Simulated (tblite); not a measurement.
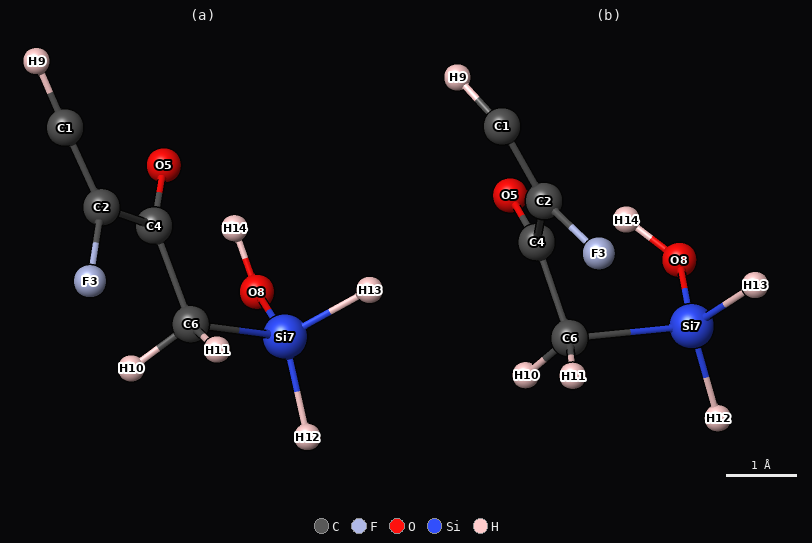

The structure of C₄H₆FO₂Si (multiplicity 2) before (left) and after (right) a relaxation, at one scale.

Style: ball-and-stick. Shown from a free direction.

Theory: tblite 0.8.0, GFN2-xTB geometry optimisation, gas phase. 

Summarise the run.

After 186 geometry steps the energy has fallen by 46.0 kJ/mol. The largest move after the best rigid fit is that of F3, 1.53 Å. Largest moves by element: F 1.53 Å, O 1.00 Å, H 0.85 Å, C 0.54 Å, Si 0.34 Å. Near-neighbour distances that change, for instance: C6–Si7 1.850 → 1.944 Å, C4–C6 1.523 → 1.465 Å, Si7–O8 1.661 → 1.612 Å, C2–C4 1.484 → 1.522 Å. Among the angles between lasting bonds that change: C2–C1–H9 178.0° → 133.8°, C4–C6–Si7 115.1° → 104.1°, H12–Si7–H13 107.6° → 115.1°. Groups turn about C4–C6 by about 60°, Si7–O8 by about 35°. Cost: 1 s on 1 thread of Arm Neoverse V2 (shared host).
